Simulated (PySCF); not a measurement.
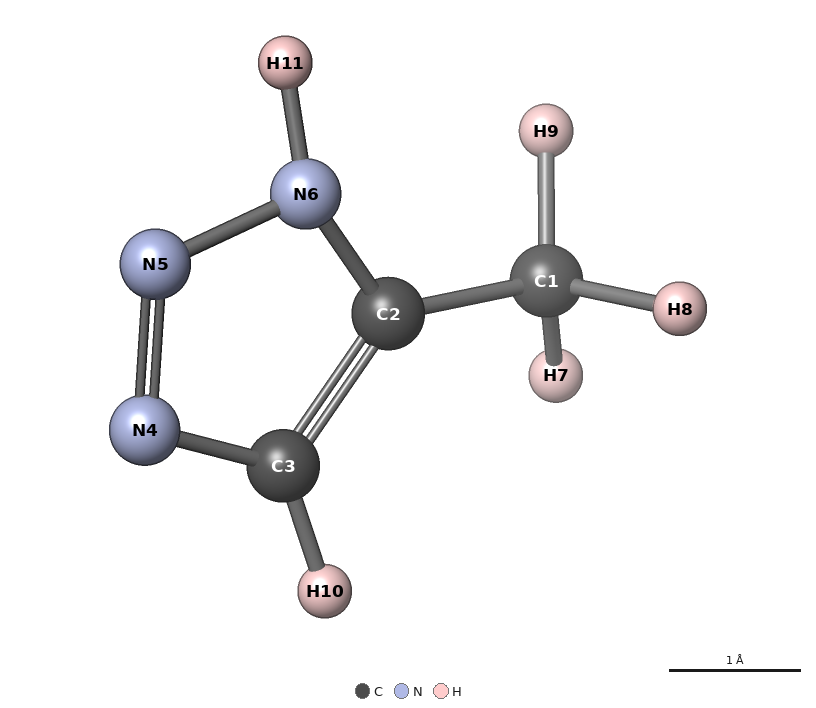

Orthographic view. Distant atoms are faded towards the background colour. Geometry: a distorted geometry made from a computed GFN2-xTB structure, not a minimum.

Write a Z-matrix (Å, degrees) in the order of the atom numbers, with these reference atoms: 2 to 1; 3 to 2, 1; 4 to 3, 2, 1; 5 to 4, 3, 2; 6 to 2, 3, 4; 7 to 1, 2, 6; 8 to 1, 7, 2; 9 to 1, 7, 8; 10 to 3, 4, 5; 11 to 6, 2, 3.

```
C  
C    1   1.563
C    2   1.425   1   130.1
N    3   1.300   2   110.8   1  -167.8
N    4   1.312   3   106.7   2    -1.9
N    2   1.340   3   102.8   4     5.0
H    1   1.184   2   115.6   6  -150.3
H    1   1.276   7   107.9   2   115.4
H    1   1.225   7   107.0   8   119.8
H    3   1.074   4   127.8   5   174.3
H    6   1.015   2   141.0   3  -151.5
```

The PBE0/pcSseg-1 NMR shielding run behind this (11 atoms in its input) took 15 s of wall time on one thread of Arm Neoverse N1, with a peak memory of 0.56 GiB. The host was shared with other jobs, which can slow a run.
